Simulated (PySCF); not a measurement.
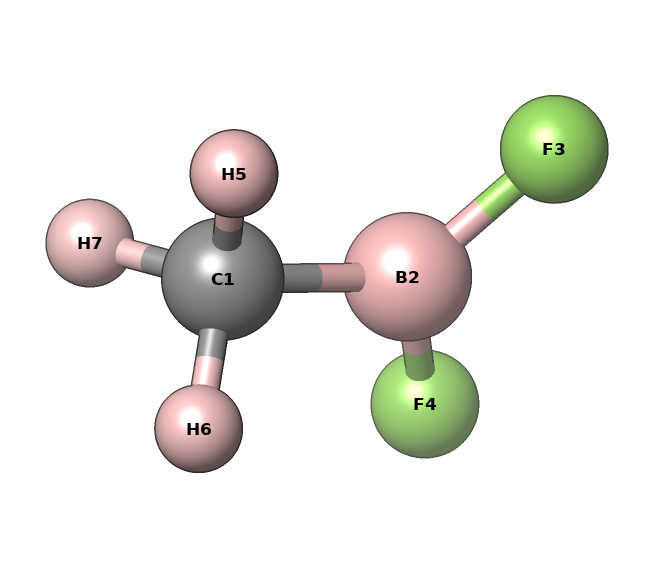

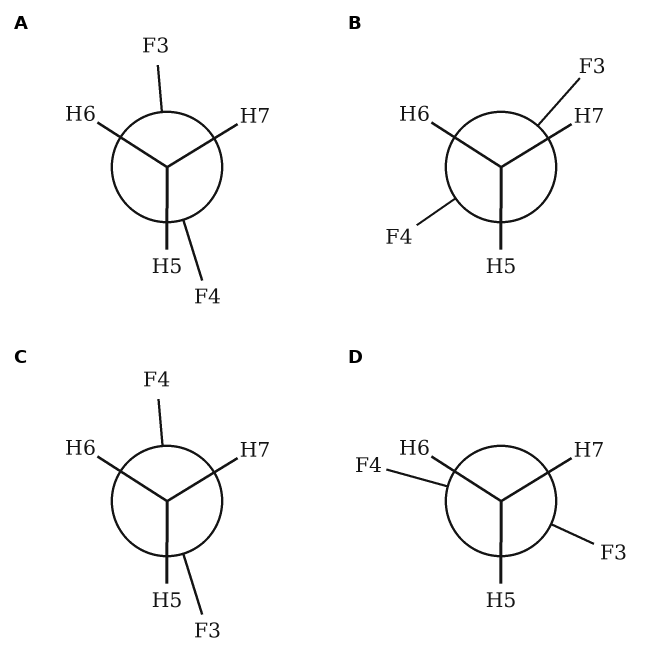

Distant atoms are faded towards the background colour. Bonds that would overlap in a projection are set slightly apart. The geometry was computed by an optimisation with PBE0-D3(BJ)/def2-SVP. No frequency run is at hand to confirm it as a minimum.

Question: Which Newman projection shows the view along C1–B2, with C1 in front?

Answer: C. The torsion angle H5–C1–B2–F3 is −5°, synperiplanar (eclipsed).

Cost: the PBE0-D3(BJ)/def2-SVP geometry optimisation behind this (7 atoms in its input) took 6.1 s on one thread (processor not recorded).
